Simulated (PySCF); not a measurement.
EPR calculation of NiF2

NiF2, multiplicity 3, computed with UKS BHandHLYP, IGLO-III on F, def2-TZVP-core on Ni, non-relativistic, mean-field spin-orbit, GIAO (PySCF 2.14.0).

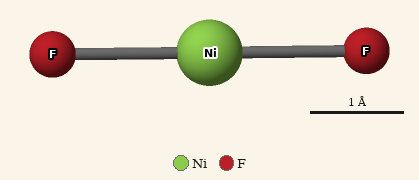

Figure 1. The structure as given in the input (ball-and-stick view, seen on its broad side). Sticks mark near contacts.

## Key numbers

- outcome: converged
- total energy: −1708.046789 hartree
- ⟨S²⟩: 2.007
- isotropic g: 2.8276
- hardware: 1 CPU thread, shared host
- wall time: 46 s
- peak memory: 0.67 GiB

## Remarks

DFT tends to underestimate g shifts of metal centres. Checks after the run noted: orbitally degenerate or nearly so: second-order g, spin-orbit hyperfine and D do not apply.

## Input
```
{"job": {"kind": "epr", "xc": "BHandHLYP"}, "charge": 0, "multiplicity": 3}
Ni    -0.005960    -0.031874    -0.006663
F     -0.004231    -0.027802     1.700116
F     -0.006209    -0.037535    -1.713353
```

The first line tells a small driver script what to run in PySCF; the rest is the geometry in Å.

Run as:
```bash
OMP_NUM_THREADS=1 python <driver script> task.json out
```

## Output
```
starts in def2-SVP, energy above the lowest (Eh): 0.00000 0.00215 0.00215 0.10487
UKS, coarse grid
  cycle   1  E = -1696.62933287  |g| = 1.30e+01
  cycle   2  E = -1659.37574117  |g| = 1.28e+01
  cycle   3  E = -1686.95494893  |g| = 8.55e+00
  cycle   4  E = -1704.03735226  |g| = 3.51e+00
  cycle   5  E = -1688.34285299  |g| = 5.72e+00
  cycle   6  E = -1707.04261840  |g| = 1.90e+00
  cycle   7  E = -1707.82870472  |g| = 8.99e-01
  cycle   8  E = -1708.02332870  |g| = 2.58e-01
  cycle   9  E = -1708.03608570  |g| = 1.82e-01
  cycle  10  E = -1708.04531358  |g| = 6.30e-02
  cycle  11  E = -1708.04656829  |g| = 1.43e-02
  cycle  12  E = -1708.04667949  |g| = 3.90e-03
  cycle  13  E = -1708.04669678  |g| = 2.19e-03
  cycle  14  E = -1708.04670076  |g| = 6.20e-04
UKS, final grid
  cycle   1  E = -1708.04678912  |g| = 5.88e-04
  cycle   2  E = -1708.04678954  |g| = 7.84e-04
  cycle   3  E = -1708.04678974  |g| = 3.14e-04
  cycle   4  E = -1708.04679040  |g| = 2.20e-04
  cycle   5  E = -1708.04679053  |g| = 9.06e-05
  cycle   6  E = -1708.04679057  |g| = 5.34e-05
  cycle   7  E = -1708.04679058  |g| = 4.62e-05
  cycle   8  E = -1708.04679059  |g| = 4.49e-05
  cycle   9  E = -1708.04679059  |g| = 4.45e-05
  cycle  10  E = -1708.04679059  |g| = 4.45e-05
  cycle  11  E = -1708.04679060  |g| = 4.46e-05
  cycle  12  E = -1708.04679057  |g| = 4.41e-05
  cycle  13  E = -1708.04679045  |g| = 4.26e-05
  cycle  14  E = -1708.04679034  |g| = 4.14e-05
  cycle  15  E = -1708.04679010  |g| = 3.83e-05
  cycle  16  E = -1708.04678994  |g| = 3.62e-05
  cycle  17  E = -1708.04678989  |g| = 3.55e-05
  cycle  18  E = -1708.04678987  |g| = 3.52e-05
  cycle  19  E = -1708.04678987  |g| = 3.53e-05
  cycle  20  E = -1708.04678987  |g| = 3.56e-05
  cycle  21  E = -1708.04678970  |g| = 3.07e-05
  cycle  22  E = -1708.04678943  |g| = 3.39e-05
  cycle  23  E = -1708.04678948  |g| = 2.48e-05
  cycle  24  E = -1708.04678937  |g| = 2.05e-05
  cycle  25  E = -1708.04678928  |g| = 1.62e-05
  cycle  26  E = -1708.04678928  |g| = 1.37e-05
E = -1708.04678928 Eh   <S^2> = 2.0074 (exact 2.0000)
g shifts (ppm)      1          2          3
  rmc         -1082      -1082      -1082
  gc             12        117        117
  oz_so           1    1238736    1240000
  total       -1069    1237771    1239036
hyperfine (MHz)  atom isotope    a_iso     a_fc   dipolar eigenvalues
    0  61Ni     111.47     111.47    -90.89     45.44     45.45
    1   19F      76.04      76.04    -84.87     42.43     42.44
    2   19F      76.05      76.05    -84.89     42.44     42.45
zero-field splitting (cm-1)  D = 367.8619  E = 0.1344  (spin-spin 4.5163, spin-orbit 363.3456)
```

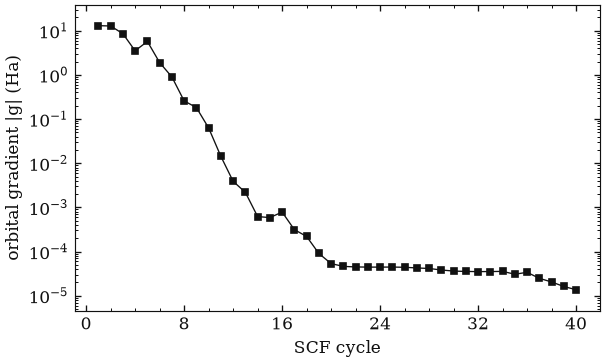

Figure 2. Convergence of the self-consistent field: orbital gradient |g| against the SCF cycle. All cycles printed in the log are drawn one after another.

Hardware: one thread of Arm Neoverse V2. The machine was shared with other jobs.
